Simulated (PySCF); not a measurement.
**C₄H₅BF₂: core binding energies at several levels of theory**

Aim: compute the core binding energies of C₄H₅BF₂ (`FB(F)C1=CCC1`) at several levels, and see how far they spread and what each costs.

The runs use PySCF 2.14.0, with density-fitted response routines of our own; the level of theory stands in each step. All values are computed, except where a source is named. Atoms count from 0, in the outputs and in this text.

## Step 1: The starting structure

12 atoms, charge 0, multiplicity 1; geometry from: GFN2-xTB. The atoms were then displaced at random by about 0.01 Å, so the start is not that level's minimum.

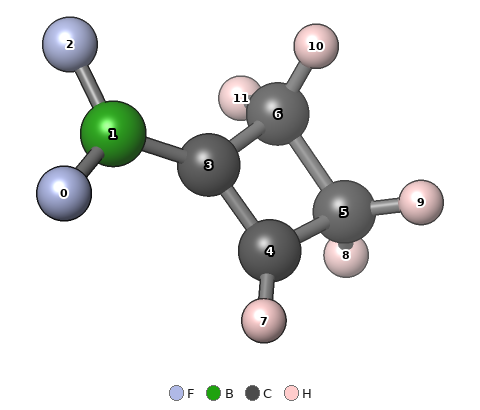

The starting geometry (fluorine light blue, boron green, carbon dark grey, hydrogen pink), atoms numbered.

## Step 2: Geometry optimisation at PBE0-D3(BJ)/def2-SVP

The job: settings as JSON, then the geometry in Å.

```
{"job": {"xc": "PBE0", "basis": "def2-SVP", "d3": "d3bj", "grid": 1, "shake": 0.01, "kind": "geom"}, "charge": 0, "multiplicity": 1}
F      2.668480    -1.436950     0.538620
B      2.034500    -0.273990     0.253030
F      2.841770     0.759490     0.142260
C      0.553740    -0.154570     0.066040
C     -0.505480    -1.039690     0.112180
C     -1.562040    -0.015840    -0.185760
C     -0.392160     1.003410    -0.251080
H     -0.543610    -2.083980     0.309250
H     -2.283750     0.153950     0.631400
H     -2.095920    -0.180660    -1.108260
H     -0.250720     1.453100    -1.219380
H     -0.425110     1.787470     0.511580
```

Command:

```sh
OMP_NUM_THREADS=1 python probes_run.py task.json out
```

This one command runs all jobs of the session in turn.

The program printed:

```text
step   0  E = -379.36000881  max force = 0.052076
step   1  E = -379.36355616  max force = 0.010215
step   2  E = -379.36390075  max force = 0.009188
step   3  E = -379.36441516  max force = 0.001828
step   4  E = -379.36448976  max force = 0.002256
step   5  E = -379.36458307  max force = 0.001453
step   6  E = -379.36462188  max force = 0.000458
step   7  E = -379.36462878  max force = 0.000250
optimisation converged
```

Wall time 48 s (1 thread of Arm Neoverse V2, shared host); peak memory 0.51 GiB.

Step by step:

| step | energy from step 0 (eV) | largest force component (eV/Å) |
| --- | --- | --- |
| 0 | 0.0000 | 2.6779 |
| 1 | -0.0965 | 0.5253 |
| 2 | -0.1059 | 0.4725 |
| 3 | -0.1199 | 0.0940 |
| 4 | -0.1219 | 0.1160 |
| 5 | -0.1245 | 0.0747 |
| 6 | -0.1255 | 0.0236 |
| 7 | -0.1257 | 0.0129 |

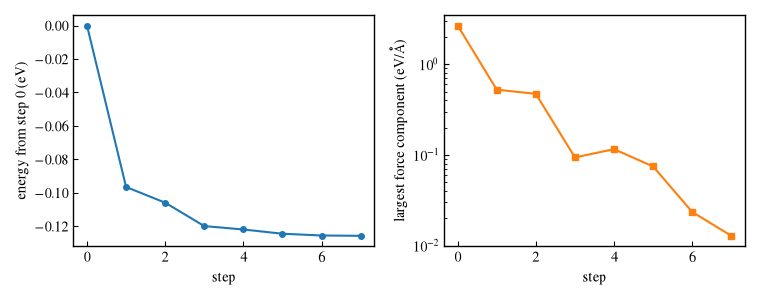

Energy and largest force along the relaxation.

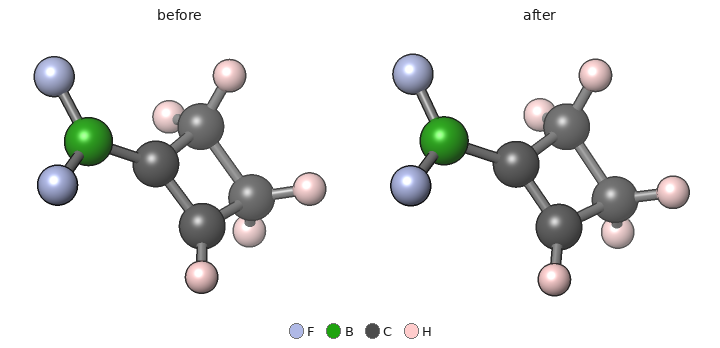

The geometry before (left) and after (right).

Close pairs (by a distance rule), those that changed most:

| bond | before (Å) | after (Å) | change (Å) |
| --- | --- | --- | --- |
| B1–C3 | 1.497 | 1.540 | +0.043 |
| F0–B1 | 1.355 | 1.323 | -0.032 |
| C4–H7 | 1.063 | 1.095 | +0.031 |
| C3–C4 | 1.381 | 1.353 | -0.029 |
| C6–H10 | 1.077 | 1.102 | +0.025 |
| C5–H9 | 1.079 | 1.103 | +0.024 |
| C3–C6 | 1.528 | 1.520 | -0.009 |
| C6–H11 | 1.094 | 1.102 | +0.007 |

The next job starts from the end point, and lists it.

| at the end point | value |
| --- | --- |
| point group (found at 0.08 Å tolerance) | Cs |
| rotational constants (GHz, main isotopes) | 5.751, 1.714, 1.343 |
| dipole moment (D) | 2.33 |

## Step 3: Core-electron binding energies: SCAN, X2C

The job: settings as JSON, then the geometry in Å.

```
{"job": {"kind": "xps"}, "charge": 0, "multiplicity": 1}
F      2.655472    -1.287363     0.746279
B      2.052507    -0.171196     0.369257
F      2.814589     0.899855     0.221522
C      0.536211    -0.113467     0.106193
C     -0.442204    -1.045625     0.163614
C     -1.540594    -0.107607    -0.250856
C     -0.428919     0.978460    -0.325113
H     -0.434555    -2.109814     0.420374
H     -2.325562     0.067771     0.503825
H     -2.035557    -0.346549    -1.207160
H     -0.251319     1.394072    -1.329943
H     -0.544834     1.816343     0.380791
```

With the program's defaults for keys left out, this is: delta-SCF UKS SCAN, pcX-2 on the ionised atom, pcseg-1 elsewhere, spin-free X2C.

The program printed:

```text
ground state, core basis on atom 0 (F), 154 functions
  cycle   1  E = -380.03358192  |g| = 7.49e-01
  cycle   2  E = -379.89502030  |g| = 1.22e+00
  cycle   3  E = -380.13125132  |g| = 9.73e-02
  cycle   4  E = -380.13287922  |g| = 4.57e-02
  cycle   5  E = -380.13329139  |g| = 8.53e-03
  cycle   6  E = -380.13329628  |g| = 6.84e-03
  cycle   7  E = -380.13330526  |g| = 1.53e-03
  cycle   8  E = -380.13330477  |g| = 1.13e-03
  cycle   9  E = -380.13330757  |g| = 1.29e-04
  E(ground) = -380.13605143 Eh
hole in F 1s of atom 0
  cycle   1  E = -353.76977606  |g| = 2.58e+00
  cycle   2  E = -353.61680714  |g| = 2.15e+00
  cycle   3  E = -354.52780063  |g| = 5.03e-01
  cycle   4  E = -354.51153323  |g| = 4.93e-01
  cycle   5  E = -354.64867456  |g| = 9.29e-02
  cycle   6  E = -354.65225442  |g| = 6.16e-02
  cycle   7  E = -354.65391248  |g| = 8.49e-03
  cycle   8  E = -354.65394314  |g| = 4.73e-03
  cycle   9  E = -354.65395297  |g| = 1.43e-03
  cycle  10  E = -354.65395294  |g| = 3.93e-04
  E(ion) = -354.66442276 Eh   <S^2> = 0.7563   hole on atom = 1.000   binding energy = 693.118 eV
ground state, core basis on atom 1 (B), 154 functions
  cycle   1  E = -380.08917058  |g| = 1.15e-01
  cycle   2  E = -380.08569488  |g| = 1.82e-01
  cycle   3  E = -380.09085785  |g| = 1.66e-02
  cycle   4  E = -380.09084057  |g| = 1.73e-02
  cycle   5  E = -380.09091556  |g| = 3.27e-03
  cycle   6  E = -380.09091638  |g| = 8.51e-04
  cycle   7  E = -380.09091993  |g| = 1.83e-04
  E(ground) = -380.09203345 Eh
hole in B 1s of atom 1
  cycle   1  E = -372.39157198  |g| = 1.17e+00
  cycle   2  E = -371.07594528  |g| = 1.86e+00
  cycle   3  E = -372.61531608  |g| = 5.01e-01
  cycle   4  E = -372.67474748  |g| = 4.20e-01
  cycle   5  E = -372.77562775  |g| = 1.32e-01
  cycle   6  E = -372.78239368  |g| = 4.31e-02
  cycle   7  E = -372.78329389  |g| = 1.49e-02
  cycle   8  E = -372.78341030  |g| = 1.29e-02
  cycle   9  E = -372.78349523  |g| = 5.40e-03
  cycle  10  E = -372.78353954  |g| = 3.61e-03
  cycle  11  E = -372.78355725  |g| = 2.38e-03
  cycle  12  E = -372.78356284  |g| = 7.68e-04
  cycle  13  E = -372.78356352  |g| = 3.59e-04
  E(ion) = -372.78762380 Eh   <S^2> = 0.8453   hole on atom = 1.000   binding energy = 198.763 eV
ground state, core basis on atom 3 (C), 154 functions
  cycle   1  E = -380.09119196  |g| = 6.05e-02
  cycle   2  E = -380.09100136  |g| = 3.87e-02
  cycle   3  E = -380.09099488  |g| = 3.62e-02
  cycle   4  E = -380.09127683  |g| = 1.02e-02
  cycle   5  E = -380.09130380  |g| = 1.01e-03
  cycle   6  E = -380.09130444  |g| = 2.93e-04
  E(ground) = -380.09180216 Eh
hole in C 1s of atom 3
  cycle   1  E = -368.84412138  |g| = 1.52e+00
  cycle   2  E = -367.86720926  |g| = 2.02e+00
  cycle   3  E = -369.31859754  |g| = 4.88e-01
  cycle   4  E = -369.38888503  |g| = 2.86e-01
  cycle   5  E = -369.42140889  |g| = 7.67e-02
  cycle   6  E = -369.42384684  |g| = 2.06e-02
  cycle   7  E = -369.42403131  |g| = 1.11e-02
  cycle   8  E = -369.42410180  |g| = 4.41e-03
  cycle   9  E = -369.42411505  |g| = 2.84e-03
  cycle  10  E = -369.42412549  |g| = 1.13e-03
  cycle  11  E = -369.42412693  |g| = 5.93e-04
  cycle  12  E = -369.42412729  |g| = 4.30e-04
  E(ion) = -369.42378372 Eh   <S^2> = 0.7893   hole on atom = 1.000   binding energy = 290.292 eV
ground state, core basis on atom 4 (C), 154 functions
  cycle   1  E = -380.09126117  |g| = 6.22e-02
  cycle   2  E = -380.09041698  |g| = 6.28e-02
  cycle   3  E = -380.09093814  |g| = 4.40e-02
  cycle   4  E = -380.09145731  |g| = 7.22e-03
  cycle   5  E = -380.09147232  |g| = 6.60e-04
  cycle   6  E = -380.09147022  |g| = 3.28e-04
  E(ground) = -380.09163996 Eh
hole in C 1s of atom 4
  cycle   1  E = -368.81786786  |g| = 1.51e+00
  cycle   2  E = -367.82298135  |g| = 2.02e+00
  cycle   3  E = -369.30140646  |g| = 4.67e-01
  cycle   4  E = -369.36281091  |g| = 2.93e-01
  cycle   5  E = -369.40149077  |g| = 9.29e-02
  cycle   6  E = -369.40522084  |g| = 3.30e-02
  cycle   7  E = -369.40566976  |g| = 1.29e-02
  cycle   8  E = -369.40582259  |g| = 6.65e-03
  cycle   9  E = -369.40588286  |g| = 4.94e-03
  cycle  10  E = -369.40593683  |g| = 4.08e-03
  cycle  11  E = -369.40595834  |g| = 2.36e-03
  cycle  12  E = -369.40596580  |g| = 1.09e-03
  cycle  13  E = -369.40596657  |g| = 3.29e-04
  E(ion) = -369.40577203 Eh   <S^2> = 0.8283   hole on atom = 1.000   binding energy = 290.777 eV
ground state, core basis on atom 5 (C), 154 functions
  cycle   1  E = -380.09058345  |g| = 5.99e-02
  cycle   2  E = -380.09020101  |g| = 4.37e-02
  cycle   3  E = -380.09017712  |g| = 4.38e-02
  cycle   4  E = -380.09069916  |g| = 9.56e-03
  cycle   5  E = -380.09072241  |g| = 5.23e-04
  cycle   6  E = -380.09072320  |g| = 2.50e-04
  E(ground) = -380.09040101 Eh
hole in C 1s of atom 5
  cycle   1  E = -368.82821303  |g| = 1.51e+00
  cycle   2  E = -368.06035330  |g| = 1.89e+00
  cycle   3  E = -369.31547198  |g| = 4.12e-01
  cycle   4  E = -369.32106015  |g| = 3.60e-01
  cycle   5  E = -369.39326035  |g| = 6.81e-02
  cycle   6  E = -369.39526295  |g| = 1.89e-02
  cycle   7  E = -369.39541268  |g| = 9.65e-03
  cycle   8  E = -369.39546021  |g| = 4.64e-03
  cycle   9  E = -369.39547346  |g| = 2.76e-03
  cycle  10  E = -369.39548728  |g| = 1.62e-03
  cycle  11  E = -369.39549773  |g| = 1.40e-03
  cycle  12  E = -369.39550618  |g| = 1.24e-03
  cycle  13  E = -369.39551763  |g| = 9.88e-04
  cycle  14  E = -369.39553728  |g| = 6.73e-04
  cycle  15  E = -369.39553806  |g| = 5.12e-04
  cycle  16  E = -369.39553789  |g| = 2.82e-04
  E(ion) = -369.39405859 Eh   <S^2> = 0.7801   hole on atom = 1.000   binding energy = 291.062 eV
ground state, core basis on atom 6 (C), 154 functions
  cycle   1  E = -380.09062552  |g| = 5.86e-02
  cycle   2  E = -380.09053133  |g| = 2.75e-02
  cycle   3  E = -380.09052890  |g| = 2.71e-02
  cycle   4  E = -380.09069908  |g| = 8.65e-03
  cycle   5  E = -380.09072114  |g| = 4.06e-04
  cycle   6  E = -380.09071964  |g| = 2.16e-04
  E(ground) = -380.09041100 Eh
hole in C 1s of atom 6
  cycle   1  E = -368.83233366  |g| = 1.51e+00
  cycle   2  E = -368.05929131  |g| = 1.90e+00
  cycle   3  E = -369.33398643  |g| = 3.87e-01
  cycle   4  E = -369.35352678  |g| = 2.95e-01
  cycle   5  E = -369.39707646  |g| = 7.27e-02
  cycle   6  E = -369.39952423  |g| = 1.63e-02
  cycle   7  E = -369.39961290  |g| = 1.20e-02
  cycle   8  E = -369.39967136  |g| = 4.55e-03
  cycle   9  E = -369.39968282  |g| = 2.11e-03
  cycle  10  E = -369.39969032  |g| = 1.19e-03
  cycle  11  E = -369.39969476  |g| = 7.25e-04
  cycle  12  E = -369.39969700  |g| = 5.15e-04
  cycle  13  E = -369.39969864  |g| = 4.03e-04
  E(ion) = -369.39841654 Eh   <S^2> = 0.7728   hole on atom = 1.000   binding energy = 290.944 eV
```

Wall time 49 s (1 thread of Arm Neoverse V2, shared host); peak memory 0.53 GiB.

Binding energies by hole, beside the orbital energy of the ground state; the difference holds orbital relaxation and, for a density functional, its self-interaction error:

| hole | stands for | environment | ΔSCF (eV) | −ε (eV) | ⟨S²⟩ |
| --- | --- | --- | --- | --- | --- |
| F1s on F0 | F0, F2 | fluorine bonded to B | 693.12 | 667.0 | 0.756 |
| B1s on B1 | B1 | boron bonded to C, 2 F | 198.76 | 182.6 | 0.845 |
| C1s on C3 | C3 | fully substituted alkene carbon | 290.29 | 273.7 | 0.789 |
| C1s on C4 | C4 | alkene CH | 290.78 | 274.4 | 0.828 |
| C1s on C5 | C5 | allylic sp3 CH2 | 291.06 | 274.1 | 0.780 |
| C1s on C6 | C6 | allylic sp3 CH2 | 290.94 | 274.0 | 0.773 |

Each hole run stands for the others of its class of like atoms.

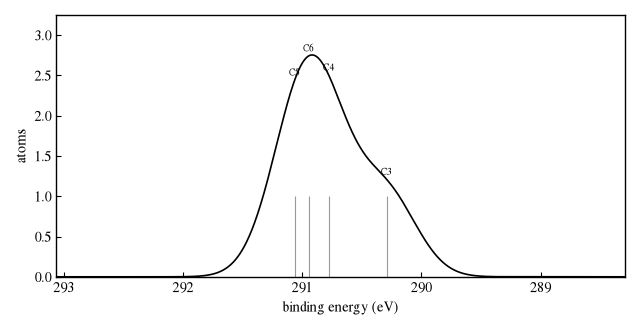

The C1s photoelectron lines, weighted by the number of atoms. Lines are broadened to a width of 0.60 eV (Gaussian).

## Step 4: X-ray photoelectron lines: B3LYP, X2C

The job, as its differences from that of step 3:

```diff
@@ -1,2 +1,2 @@
-{"job": {"kind": "xps"}, "charge": 0, "multiplicity": 1}
+{"job": {"kind": "xps", "xc": "B3LYP"}, "charge": 0, "multiplicity": 1}
 F      2.655472    -1.287363     0.746279
```

With the program's defaults for keys left out, this is: delta-SCF UKS B3LYP, pcX-2 on the ionised atom, pcseg-1 elsewhere, spin-free X2C.

The program printed:

```text
ground state, core basis on atom 0 (F), 154 functions
  cycle   1  E = -380.20427580  |g| = 6.77e-01
  cycle   2  E = -380.12293126  |g| = 1.02e+00
  cycle   3  E = -380.28371842  |g| = 6.02e-02
  cycle   4  E = -380.28428466  |g| = 3.45e-02
  cycle   5  E = -380.28453291  |g| = 5.67e-03
  cycle   6  E = -380.28453684  |g| = 3.75e-03
  cycle   7  E = -380.28454027  |g| = 4.91e-04
  E(ground) = -380.28486318 Eh
hole in F 1s of atom 0
  cycle   1  E = -353.93041128  |g| = 2.60e+00
  cycle   2  E = -353.94709270  |g| = 2.08e+00
  cycle   3  E = -354.77119633  |g| = 3.59e-01
  cycle   4  E = -354.76919696  |g| = 3.25e-01
  cycle   5  E = -354.82092699  |g| = 4.10e-02
  cycle   6  E = -354.82161505  |g| = 2.25e-02
  cycle   7  E = -354.82184625  |g| = 2.43e-03
  cycle   8  E = -354.82184806  |g| = 1.25e-03
  cycle   9  E = -354.82184926  |g| = 3.14e-04
  E(ion) = -354.82226410 Eh   <S^2> = 0.7543   hole on atom = 1.000   binding energy = 692.873 eV
ground state, core basis on atom 1 (B), 154 functions
  cycle   1  E = -380.23673535  |g| = 7.04e-02
  cycle   2  E = -380.23591718  |g| = 9.60e-02
  cycle   3  E = -380.23735163  |g| = 9.56e-03
  cycle   4  E = -380.23735598  |g| = 7.85e-03
  cycle   5  E = -380.23736920  |g| = 1.29e-03
  cycle   6  E = -380.23736919  |g| = 3.15e-04
  E(ground) = -380.23746623 Eh
hole in B 1s of atom 1
  cycle   1  E = -372.52300431  |g| = 1.17e+00
  cycle   2  E = -371.46949621  |g| = 1.72e+00
  cycle   3  E = -372.77493118  |g| = 4.76e-01
  cycle   4  E = -372.86967939  |g| = 2.90e-01
  cycle   5  E = -372.91324121  |g| = 8.59e-02
  cycle   6  E = -372.91585577  |g| = 2.86e-02
  cycle   7  E = -372.91626834  |g| = 5.91e-03
  cycle   8  E = -372.91631460  |g| = 4.91e-03
  cycle   9  E = -372.91634427  |g| = 2.11e-03
  cycle  10  E = -372.91637786  |g| = 1.18e-03
  cycle  11  E = -372.91638598  |g| = 7.94e-04
  cycle  12  E = -372.91638781  |g| = 2.51e-04
  E(ion) = -372.91651884 Eh   <S^2> = 0.7934   hole on atom = 1.000   binding energy = 199.213 eV
ground state, core basis on atom 3 (C), 154 functions
  cycle   1  E = -380.23544011  |g| = 5.08e-02
  cycle   2  E = -380.23508118  |g| = 5.21e-02
  cycle   3  E = -380.23555221  |g| = 2.03e-02
  cycle   4  E = -380.23563161  |g| = 7.91e-03
  cycle   5  E = -380.23564725  |g| = 5.93e-04
  cycle   6  E = -380.23564671  |g| = 1.25e-04
  E(ground) = -380.23589779 Eh
hole in C 1s of atom 3
  cycle   1  E = -368.99294066  |g| = 1.53e+00
  cycle   2  E = -368.20281875  |g| = 1.94e+00
  cycle   3  E = -369.49771563  |g| = 3.91e-01
  cycle   4  E = -369.54361698  |g| = 2.16e-01
  cycle   5  E = -369.56289706  |g| = 4.37e-02
  cycle   6  E = -369.56375420  |g| = 9.01e-03
  cycle   7  E = -369.56380031  |g| = 4.25e-03
  cycle   8  E = -369.56381999  |g| = 1.95e-03
  cycle   9  E = -369.56382673  |g| = 1.49e-03
  cycle  10  E = -369.56382980  |g| = 4.63e-04
  E(ion) = -369.56413532 Eh   <S^2> = 0.7699   hole on atom = 1.000   binding energy = 290.393 eV
ground state, core basis on atom 4 (C), 154 functions
  cycle   1  E = -380.23564224  |g| = 4.56e-02
  cycle   2  E = -380.23535492  |g| = 3.93e-02
  cycle   3  E = -380.23556304  |g| = 2.67e-02
  cycle   4  E = -380.23574510  |g| = 1.78e-03
  cycle   5  E = -380.23574641  |g| = 4.44e-04
  E(ground) = -380.23598887 Eh
hole in C 1s of atom 4
  cycle   1  E = -368.96689512  |g| = 1.52e+00
  cycle   2  E = -368.14758018  |g| = 1.95e+00
  cycle   3  E = -369.47861047  |g| = 3.78e-01
  cycle   4  E = -369.52102485  |g| = 2.18e-01
  cycle   5  E = -369.54317370  |g| = 5.04e-02
  cycle   6  E = -369.54433196  |g| = 1.61e-02
  cycle   7  E = -369.54445290  |g| = 5.17e-03
  cycle   8  E = -369.54449799  |g| = 2.65e-03
  cycle   9  E = -369.54451924  |g| = 2.01e-03
  cycle  10  E = -369.54452878  |g| = 1.10e-03
  cycle  11  E = -369.54452885  |g| = 5.06e-04
  cycle  12  E = -369.54452919  |g| = 1.33e-04
  E(ion) = -369.54482819 Eh   <S^2> = 0.7818   hole on atom = 1.000   binding energy = 290.921 eV
ground state, core basis on atom 5 (C), 154 functions
  cycle   1  E = -380.23449274  |g| = 4.25e-02
  cycle   2  E = -380.23447066  |g| = 1.72e-02
  cycle   3  E = -380.23449179  |g| = 1.43e-02
  cycle   4  E = -380.23453871  |g| = 1.19e-03
  cycle   5  E = -380.23453908  |g| = 3.71e-04
  E(ground) = -380.23468163 Eh
hole in C 1s of atom 5
  cycle   1  E = -368.97636124  |g| = 1.52e+00
  cycle   2  E = -368.37925087  |g| = 1.80e+00
  cycle   3  E = -369.49139079  |g| = 3.14e-01
  cycle   4  E = -369.50936728  |g| = 2.22e-01
  cycle   5  E = -369.53467576  |g| = 4.01e-02
  cycle   6  E = -369.53540039  |g| = 9.38e-03
  cycle   7  E = -369.53544550  |g| = 2.63e-03
  cycle   8  E = -369.53545106  |g| = 1.24e-03
  cycle   9  E = -369.53545158  |g| = 9.06e-04
  cycle  10  E = -369.53545237  |g| = 2.21e-04
  E(ion) = -369.53550143 Eh   <S^2> = 0.7607   hole on atom = 1.000   binding energy = 291.140 eV
ground state, core basis on atom 6 (C), 154 functions
  cycle   1  E = -380.23456089  |g| = 4.29e-02
  cycle   2  E = -380.23450612  |g| = 2.14e-02
  cycle   3  E = -380.23450986  |g| = 2.03e-02
  cycle   4  E = -380.23460922  |g| = 4.96e-03
  cycle   5  E = -380.23461596  |g| = 2.04e-04
  E(ground) = -380.23477742 Eh
hole in C 1s of atom 6
  cycle   1  E = -368.97980163  |g| = 1.52e+00
  cycle   2  E = -368.37294064  |g| = 1.81e+00
  cycle   3  E = -369.50085724  |g| = 2.99e-01
  cycle   4  E = -369.52394142  |g| = 1.74e-01
  cycle   5  E = -369.53826102  |g| = 4.35e-02
  cycle   6  E = -369.53914219  |g| = 8.58e-03
  cycle   7  E = -369.53917843  |g| = 3.37e-03
  cycle   8  E = -369.53918506  |g| = 1.58e-03
  cycle   9  E = -369.53918663  |g| = 8.07e-04
  cycle  10  E = -369.53918716  |g| = 2.10e-04
  E(ion) = -369.53928958 Eh   <S^2> = 0.7609   hole on atom = 1.000   binding energy = 291.039 eV
```

It took 57 s on 1 thread of Arm Neoverse V2, shared host; peak memory 0.61 GiB.

The holes in one table. −ε is the ground-state orbital energy:

| hole | stands for | environment | ΔSCF (eV) | −ε (eV) | ⟨S²⟩ |
| --- | --- | --- | --- | --- | --- |
| F1s on F0 | F0, F2 | fluorine bonded to B | 692.87 | 672.4 | 0.754 |
| B1s on B1 | B1 | boron bonded to C, 2 F | 199.21 | 186.2 | 0.793 |
| C1s on C3 | C3 | fully substituted alkene carbon | 290.39 | 277.0 | 0.770 |
| C1s on C4 | C4 | alkene CH | 290.92 | 277.7 | 0.782 |
| C1s on C5 | C5 | allylic sp3 CH2 | 291.14 | 277.4 | 0.761 |
| C1s on C6 | C6 | allylic sp3 CH2 | 291.04 | 277.3 | 0.761 |

Each hole run stands for the others of its class of like atoms.

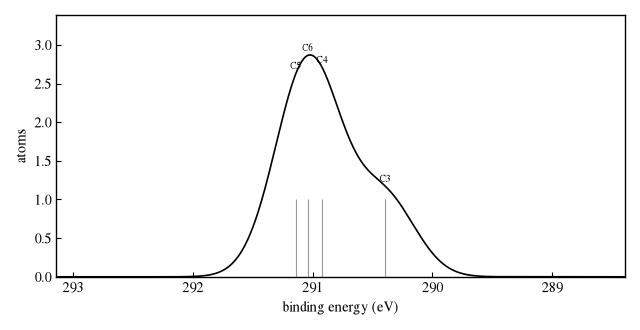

The C1s photoelectron lines, weighted by the number of atoms. Lines are broadened to a width of 0.60 eV (Gaussian).

(Continued in part 2 of 4.)
